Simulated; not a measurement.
# Which shape does a chain of Mo atoms take?

Several starts are relaxed for a free Mo wire one or two atoms wide. Which ends lowest, and how do the shapes conduct?

**Method.** Plane waves with PAW datasets at the program's default cutoffs, Fermi-Dirac smearing of 0.05 eV, chains in boxes 7.5 Å wide or more, moments seeded when the perfect chain is relaxed. PBE, no spin-orbit coupling; each start relaxes its atoms and period within its symmetry. Energies are at zero smearing, an atom, against the lowest. Moments are absolute ones, the integral of |ρ↑ − ρ↓|.

The runs side by side:

| start | end shape | length an atom (Å) | shortest bond (Å) | moment an atom (μB) | energy (meV) | G (G₀) | gap (eV) |
| --- | --- | --- | --- | --- | --- | --- | --- |
| triangles | zigzag | 1.55 | 2.22 | 0.00 | 0 | 0.17 | 0.16 |
| dimer | straight, uneven | 2.48 | 1.90 | 0.00 | 766 | 1.4e-8 | 0.99 |
| antiparallel | straight | 2.34 | 2.34 | 2.87 | 1354 | 2.60 | 0.00 |
| linear | straight | 2.20 | 2.20 | 0.00 | 1627 | 6.00 | 0.00 |
| zigzag | straight | 2.21 | 2.21 | 0.00 | 1636 | 6.00 | 0.00 |

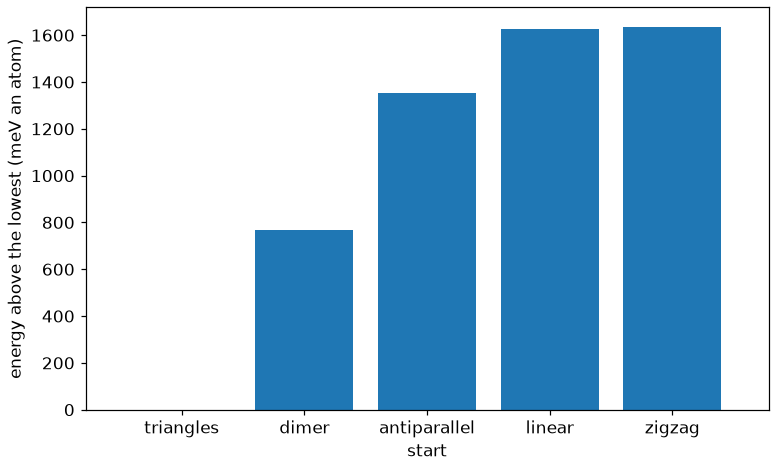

Energy of each relaxed start.

**Reading.** The lowest energy comes from the triangles start, which ends as a zigzag, 1627 meV an atom under the linear chain with one atom a cell. The next lies 766 meV higher (dimer start). The conductance runs from 1.4e-8 G₀ (dimer start) to 6.00 G₀ (zigzag start).

Caveats: G is the ballistic value of the perfect, endless wire, half a G₀ a channel and spin, broadened at 300 K; a real contact scatters. Only planar forms with one or two atoms a cell were tried, each within the symmetry of its start; alternating bonds in a zigzag, helices and thicker wires were not. Meshes were fixed at the starting length, so energies are good to 15 or 20 meV and lengths to a few per cent; moments are the relaxation's, and the run that gives G can hold a somewhat different one. A wire pulled between tips is under tension, which favours longer forms than the free minimum. Series of this kind are told only where this holds: four starts or more, in boxes that share their narrower side and keep the chain far from its images. 25 of 55 did.

Wall times in the study that this comes from, which may hold more runs than are used here (Mo, cutoff 420 eV), all on 4 threads of Arm Neoverse V2, shared host:

| run | level | atoms | k-mesh | runs | wall time |
| --- | --- | --- | --- | --- | --- |
| cell relaxation | PBE, spin-polarised | 1 | 1×1×28 | 1 | 12 s |
| SCF, transmission, bands and DOS | PBE | 1 | 1×1×37 | 1 | 9 s |
| cell relaxation | PBE, spin-polarised | 2 | 1×1×16 | 1 | 32 s |
| SCF, transmission, bands and DOS | PBE | 2 | 1×1×19 | 1 | 16 s |
| cell relaxation | PBE, spin-polarised | 2 | 1×1×27 | 1 | 24 s |
| SCF, transmission, bands and DOS | PBE | 2 | 1×1×26 | 1 | 52 s |
| cell relaxation | PBE, spin-polarised | 2 | 1×1×14 | 2 | 9.1 to 20 s each |
| SCF, transmission, bands and DOS | PBE | 2 | 1×1×17 | 1 | 54 s |
| SCF, transmission, bands and DOS | PBE, spin-polarised | 2 | 1×1×18 | 1 | 26 s |
